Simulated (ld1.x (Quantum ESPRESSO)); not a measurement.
# Pr: generating and testing a PAW potential

Aim: build the potential from the settings below, then test how well it stands in for the atom: other configurations, scattering, ghost states and the plane-wave cutoff that it needs.

The numbers are computed with ld1.x (Quantum ESPRESSO) 7.5 (PBEsol, scalar-relativistic, spin-unpolarised reference atom).

## Step 1: Starting point

The settings as typed:

| Item | Value |
| --- | --- |
| element | praseodymium (Pr, Z = 59) |
| type | PAW |
| frozen core | [Kr] 4d10 |
| valence charge | 13 |
| reference configuration | 4f3 5s2 5p6 5d0 6s1.5 6p0.5 |
| partial waves | 5s (bound): rcut 2.50, rcutus 3.84 bohr; 6s (bound): rcut 2.50, rcutus 3.84 bohr; 5p (bound): rcut 2.65, rcutus 2.80 bohr; 6p (bound): rcut 2.65, rcutus 2.80 bohr; 5d (bound, empty): rcut 2.40, rcutus 3.00 bohr; 5d channel at 0.55 Ry: rcut 2.40, rcutus 3.00 bohr; 4f (bound): rcut 1.15, rcutus 1.45 bohr; 4f channel at 2.8 Ry: rcut 1.15, rcutus 1.45 bohr |
| local potential | all-electron potential smoothed inside 1.25 bohr (lloc = -2) |
| core correction | Bessel-smoothed model core inside 1.25 bohr |
| augmentation charge | GAUSS, radius 1.15 bohr |

## Step 2: Generation

Input file Pr.in:

```
 &input
   title='Pr', zed=59., rel=1, dft='PBESOL', iswitch=3,
   config='[Xe] 4f3 5d0 6s1.5 6p0.5',
   nld=4, rlderiv=4.15, eminld=-5.0, emaxld=5.0, deld=0.02
 /
 &inputp
   pseudotype=3, lpaw=.true., tm=.true., lloc=-2, rcloc=1.25,
   nlcc=.true., new_core_ps=.true., rcore=1.25,
   which_augfun='GAUSS', rmatch_augfun=1.15,
   file_pseudopw='Pr.UPF', file_wfcaegen='ae.wfc', file_wfcncgen='nc.wfc', file_beta='beta', file_chi='chi', file_wfcusgen='us.wfc'
 /
8
5S  1  0   2.00   0.00  2.50  3.84  0.0
6S  2  0   1.50   0.00  2.50  3.84  0.0
5P  2  1   6.00   0.00  2.65  2.80  0.0
6P  3  1   0.50   0.00  2.65  2.80  0.0
5D  3  2   0.00   0.00  2.40  3.00  0.0
5D  3  2   0.00   0.55  2.40  3.00  0.0
4F  4  3   3.00   0.00  1.15  1.45  0.0
4F  4  3   0.00   2.80  1.15  1.45  0.0
 &test
   configts(1)='4f3 5s2 5p6 5d0 6s1.5 6p0.5'
 /
```

Command:

```console
ld1.x < Pr.in > Pr.out
```

Output in Pr.out (without the banner and most projector matrices):

```text
     Program LD1 v.7.5
     --------------------------- All-electron run ----------------------------

     Pr
     scalar relativistic calculation

     atomic number is 59.00
     dft =PBESOL   lsd =0 sic =0 latt =0  beta=0.20 tr2=1.0E-14
     Exchange-correlation= PBESOL
                           (   1   4  10   8   0   0   0)
     mesh =1255 r(mesh) =  99.23220 a.u. xmin = -7.00 dx = 0.01250
     1 Ry =  13.60569312 eV, c = 137.03599908

     n l     nl                  e(Ry)          e(Ha)          e(eV)
     1 0     1S 1( 2.00)     -3072.1967     -1536.0984    -41799.3660
     2 0     2S 1( 2.00)      -494.2974      -247.1487     -6725.2590
     2 1     2P 1( 6.00)      -442.3388      -221.1694     -6018.3266
     3 0     3S 1( 2.00)      -106.6564       -53.3282     -1451.1336
     3 1     3P 1( 6.00)       -90.2024       -45.1012     -1227.2662
     4 0     4S 1( 2.00)       -21.2179       -10.6090      -288.6845
     4 1     4P 1( 6.00)       -15.8421        -7.9210      -215.5422
     3 2     3D 1(10.00)       -67.0932       -33.5466      -912.8494
     5 0     5S 1( 2.00)        -2.9148        -1.4574       -39.6573
     5 1     5P 1( 6.00)        -1.6227        -0.8114       -22.0786
     4 2     4D 1(10.00)        -8.1568        -4.0784      -110.9793
     4 3     4F 1( 3.00)        -0.1368        -0.0684        -1.8618
     5 2     5D 1( 0.00)        -0.1830        -0.0915        -2.4899
     6 0     6S 1( 1.50)        -0.2801        -0.1401        -3.8116
     6 1     6P 1( 0.50)        -0.1117        -0.0558        -1.5193

     final scf error:  1.8E-15 reached in  34 iterations

     Etot =  -18467.708507 Ry,   -9233.854254 Ha, -251265.974633 eV

     Ekin =   19613.738621 Ry,    9806.869310 Ha,  266858.508667 eV
     Encl =  -44810.624386 Ry,  -22405.312193 Ha, -609679.604040 eV
     Eh   =    7153.737839 Ry,    3576.868919 Ha,   97331.561718 eV
     Exc  =    -424.560581 Ry,    -212.280291 Ha,   -5776.440978 eV

     normalization and overlap integrals

     s(1S/1S) =  1.000000  <r> =   0.0241  <r2> =    0.0008  r(max) =   0.0153
     s(2S/2S) =  1.000000  <r> =   0.1031  <r2> =    0.0125  r(max) =   0.0872
     s(2P/2P) =  1.000000  <r> =   0.0906  <r2> =    0.0100  r(max) =   0.0705
     s(3S/3S) =  1.000000  <r> =   0.2725  <r2> =    0.0848  r(max) =   0.2491
     s(3P/3P) =  1.000000  <r> =   0.2706  <r2> =    0.0848  r(max) =   0.2429
     s(4S/4S) =  1.000000  <r> =   0.6226  <r2> =    0.4375  r(max) =   0.5755
     s(4P/4P) =  1.000000  <r> =   0.6596  <r2> =    0.4948  r(max) =   0.6050
     s(3D/3D) =  1.000000  <r> =   0.2475  <r2> =    0.0722  r(max) =   0.2014
     s(5S/5S) =  1.000000  <r> =   1.5068  <r2> =    2.5538  r(max) =   1.3464
     s(5P/5P) =  1.000000  <r> =   1.7649  <r2> =    3.5395  r(max) =   1.5257
     s(4D/4D) =  1.000000  <r> =   0.7275  <r2> =    0.6145  r(max) =   0.6360
     s(4F/4F) =  1.000001  <r> =   1.1985  <r2> =    2.0890  r(max) =   0.6942
     s(5D/5D) =  1.000000  <r> =   3.2318  <r2> =   12.8551  r(max) =   2.2478
     s(6S/6S) =  1.000000  <r> =   4.4449  <r2> =   22.3693  r(max) =   3.7999
     s(6P/6P) =  1.000000  <r> =   6.0128  <r2> =   41.2922  r(max) =   5.0655

     ------------------------ End of All-electron run ------------------------

     --------------------- Generating PAW atomic setup --------------------

      Generating local potential from pseudized AE potential:
      Matching radius rcloc =   1.2500
      Enforcing V''(0)=0 (lloc=-2)

      Local pseudo, rcloc= 1.249 Estimated cut-off energy=    20.15 Ry

      Computing core charge for nlcc:

       r > 1.26 : true rho core
      Core charge pseudized with two Bessel functions
      Integrated core pseudo-charge :  13.57
      Wfc-us  5S rcutus= 3.848  Estimated cut-off energy=     4.14 Ry
      Wfc-us  6S rcutus= 3.848  Estimated cut-off energy=     8.34 Ry
      Wfc-us  5P rcutus= 2.780  Estimated cut-off energy=    11.06 Ry
      Wfc-us  6P rcutus= 2.780  Estimated cut-off energy=    20.40 Ry
      Wfc-us  5D rcutus= 2.997  Estimated cut-off energy=    12.65 Ry
      Wfc-us  5D rcutus= 2.997  Estimated cut-off energy=    16.93 Ry
      Wfc-us  4F rcutus= 1.451  Estimated cut-off energy=    74.61 Ry
      Wfc-us  4F rcutus= 1.451  Estimated cut-off energy=   127.30 Ry

     Required augmentation: GAUSS   radius:    1.150000
     Message from routine us2paw:
     GAUSS augmentation functions are ususally harder than BESSEL; use BESSEL instead unless you have discontinuity in local potential

     Estimated PAW energy = -500.907785 Ryd

     The PAW screened D coefficients
    -1.57598     3.23432     0.00000     0.00000     0.00000     0.00000
     0.00000     0.00000
     3.23432     8.82325     0.00000     0.00000     0.00000     0.00000
     0.00000     0.00000
     0.00000     0.00000     1.28344     1.19932     0.00000     0.00000
     0.00000     0.00000
     0.00000     0.00000     1.19932     0.67189     0.00000     0.00000
     0.00000     0.00000
     0.00000     0.00000     0.00000     0.00000     0.17604     0.18777
     0.00000     0.00000
     0.00000     0.00000     0.00000     0.00000     0.18777     0.19791
     0.00000     0.00000
     0.00000     0.00000     0.00000     0.00000     0.00000     0.00000
    -1.76838    -1.84160
     0.00000     0.00000     0.00000     0.00000     0.00000     0.00000
    -1.84160    -6.15414

     The PAW descreened D coefficients (US)
    14.85893    -3.40747     0.00000     0.00000     0.00000     0.00000
     0.00000     0.00000
    -3.40747    -8.64003     0.00000     0.00000     0.00000     0.00000
     0.00000     0.00000
     0.00000     0.00000     3.34826    -1.40842     0.00000     0.00000
     0.00000     0.00000
     0.00000     0.00000    -1.40842    -1.40840     0.00000     0.00000
     0.00000     0.00000
     0.00000     0.00000     0.00000     0.00000     0.97880     0.92286
     0.00000     0.00000
     0.00000     0.00000     0.00000     0.00000     0.92286     0.85613
     0.00000     0.00000
     0.00000     0.00000     0.00000     0.00000     0.00000     0.00000
     6.55357     1.07453
     0.00000     0.00000     0.00000     0.00000     0.00000     0.00000
     1.07453    -7.47891

     ------------------- End of pseudopotential generation -------------------

     [... the all-electron block is printed once more ...]


     Computing logarithmic derivative in   4.17340
     Computing logarithmic derivative in   4.17340
     Computing the partial wave expansion
     R is outside the sphere for l=    0 j= 0.00
     R is outside the sphere for l=    0 j= 0.00
     R is outside the sphere for l=    1 j= 0.00
     R is outside the sphere for l=    1 j= 0.00
     R is outside the sphere for l=    2 j= 0.00
     R is outside the sphere for l=    2 j= 0.00
     R is outside the sphere for l=    3 j= 0.00
     R is outside the sphere for l=    3 j= 0.00

     ---------------------- Testing the pseudopotential ----------------------

     Pr
     scalar relativistic calculation

     atomic number is 59.00   valence charge is 13.00
     dft = SLA  PW   PSX  PSC   lsd =0 sic =0 latt =0  beta=0.20 tr2=1.0E-14
     mesh =1255 r(mesh) =  99.23220 xmin = -7.00 dx = 0.01250

     n l     nl             e AE (Ry)        e PS (Ry)    De AE-PS (Ry)
     4 3     4F   1( 3.00)       -0.13684       -0.13690        0.00006
     1 0     5S   1( 2.00)       -2.91476       -2.91482        0.00005
     2 1     5P   1( 6.00)       -1.62274       -1.62279        0.00005
     3 2     5D   1( 0.00)       -0.18300       -0.18304        0.00003
     2 0     6S   1( 1.50)       -0.28014       -0.28017        0.00002
     3 1     6P   1( 0.50)       -0.11167       -0.11168        0.00002

     eps = 7.4E-15  iter = 14

     Etot =  -18467.708507 Ry,   -9233.854254 Ha, -251265.974633 eV
     Etotps =  -500.907775 Ry,    -250.453887 Ha,   -6815.197469 eV

     Ekin =     181.572940 Ry,      90.786470 Ha,    2470.425702 eV
     Encl =    -339.343550 Ry,    -169.671775 Ha,   -4617.004211 eV
     Ehrt =      81.423316 Ry,      40.711658 Ha,    1107.820644 eV
     Ecxc =    -424.560480 Ry,    -212.280240 Ha,   -5776.439604 eV
     (Ecc =     -30.511127 Ry,     -15.255564 Ha,    -415.125031 eV)

     ---------------------- End of pseudopotential test ----------------------
```

It took 1.9 s on 1 thread, shared host. (Generation and the later configuration tests together.)

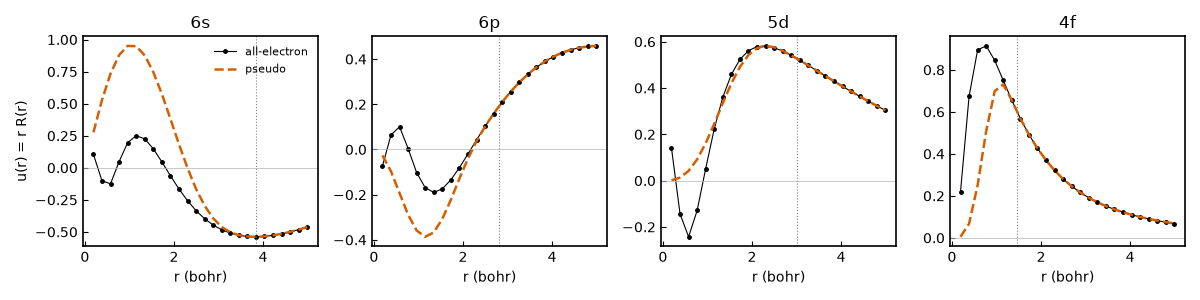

Bound waves of the atom and their pseudo partners (6s, 6p, 5d, 4f), with the matching radii dotted. The curves join 26 sampled radii, too few to resolve the innermost nodes.

## Step 3: Configuration tests

Input file Pr.test.in:

```
 &input
   title='Pr', zed=59., rel=1, dft='PBESOL', iswitch=2,
   config='[Xe] 4f3 5d0 6s1.5 6p0.5'
 /
 &test
   file_pseudo='Pr.UPF', nconf=8,
   configts(1)='4f3 5s2 5p6 5d0 6s1.5 6p0.5',
   configts(2)='4f3 5s2 5p6 5d0 6s2 6p0',
   configts(3)='4f3 5s2 5p6 5d0 6s1 6p0',
   configts(4)='4f3 5s2 5p6 5d0 6s0 6p0',
   configts(5)='4f3 5s2 5p6 5d0.5 6s1.5 6p0',
   configts(6)='4f2 5s2 5p6 5d0 6s0 6p0',
   configts(7)='4f3 5s1 5p6 5d0 6s2 6p0',
   configts(8)='4f3 5s2 5p6 5d0 6s1 6p1'
 /
```

Command:

```console
ld1.x < Pr.test.in > Pr.test.out
```

Pr.test.out, the pseudopotential blocks:

```text
     ---------------------- Testing the pseudopotential ----------------------

     Pr
     scalar relativistic calculation

     atomic number is 59.00   valence charge is 13.00
     dft =SLA  PW   PSX  PSC   lsd =0 sic =0 latt =0  beta=0.20 tr2=1.0E-14
     mesh =1255 r(mesh) =  99.23220 xmin = -7.00 dx = 0.01250

     n l     nl             e AE (Ry)        e PS (Ry)    De AE-PS (Ry)
     4 3     4F   1( 3.00)       -0.13684       -0.13690        0.00006
     1 0     5S   1( 2.00)       -2.91476       -2.91482        0.00005
     2 1     5P   1( 6.00)       -1.62274       -1.62279        0.00005
     3 2     5D   1( 0.00)       -0.18300       -0.18304        0.00003
     2 0     6S   1( 1.50)       -0.28014       -0.28017        0.00002
     3 1     6P   1( 0.50)       -0.11167       -0.11168        0.00002

     eps = 7.7E-15  iter = 14

     Etot =  -18467.708507 Ry,   -9233.854254 Ha, -251265.974637 eV
     Etotps =  -500.907775 Ry,    -250.453888 Ha,   -6815.197474 eV

     Ekin =     181.572941 Ry,      90.786470 Ha,    2470.425711 eV
     Encl =    -339.343552 Ry,    -169.671776 Ha,   -4617.004227 eV
     Ehrt =      81.423316 Ry,      40.711658 Ha,    1107.820647 eV
     Ecxc =    -424.560480 Ry,    -212.280240 Ha,   -5776.439605 eV
     (Ecc =     -30.511127 Ry,     -15.255564 Ha,    -415.125031 eV)

     ---------------------- End of pseudopotential test ----------------------
```

7 tests gave no usable energy difference (4f3 5s2 5p6 5d0 6s2 6p0; 4f3 5s2 5p6 5d0 6s1 6p0; 4f3 5s2 5p6 5d0 6s0 6p0; 4f3 5s2 5p6 5d0.5 6s1.5 6p0; others); the test run stopped with "negative rho".

## Step 4: Does it scatter like the atom?

Taken from the files of the generation run. The phase is arctan(r·u′/u) with u = r·R, unwrapped, with energies in Ry. A pole is an energy at which the radial function vanishes at the test radius. The pseudo phase is shifted by a multiple of π to meet the all-electron one at the reference energy. Levels narrower than the energy grid can be missing from the poles. Left out: s, p, d, where the overlap operator is not positive , so their phases aren't trusted. The last column is the largest difference on the grid between −1 and +1 Ry.

| channel | radius (bohr) | reference (Ry) | poles AE | poles PS | window around the reference with phases within 0.05 rad (Ry) | largest difference near zero (rad) |
| --- | --- | --- | --- | --- | --- | --- |
| f | 4.17 | -0.14 | -0.12, 1.69, 4.52 | -0.12, 1.69, 4.52 | the whole range | 0.000 |

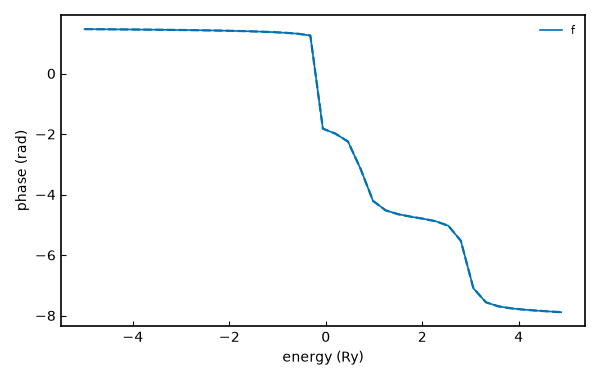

All-electron (solid) and pseudo (dashed) phases against energy.

## Step 5: Plane-wave convergence, by spherical Bessel functions

A separate test, outside the generator: the pseudo-atom's Hamiltonian at the reference potential is diagonalised in spherical Bessel functions j_l(qr) that vanish at 20 bohr, with q² up to the cutoff.

No cutoffs are read. The overlap operator is not positive in s, p, d (lowest eigenvalue -0.471), so the test is not defined there. The ghost test is not conclusive.

## Step 6: Results

| quantity | value |
| --- | --- |
| cutoffs | not determined |
| bound ghosts | not determined |
| configuration tests | no usable energy difference |
| largest phase difference near zero energy, channels read | 0.000 rad |
| lowest eigenvalue of the overlap (Bessel basis) | -0.471 (d) |

The overlap operator is not positive definite in s, p, d, so a plane-wave run would break down once the basis is large enough. The test run broke off, so later configurations gave nothing; no test gave an energy difference. No cutoffs are read. Ghosts could not be judged. Near zero energy the phases of the channels with partial waves that could be evaluated agree within 0.001 rad. These are tests on the free atom; a crystal test is still owed.
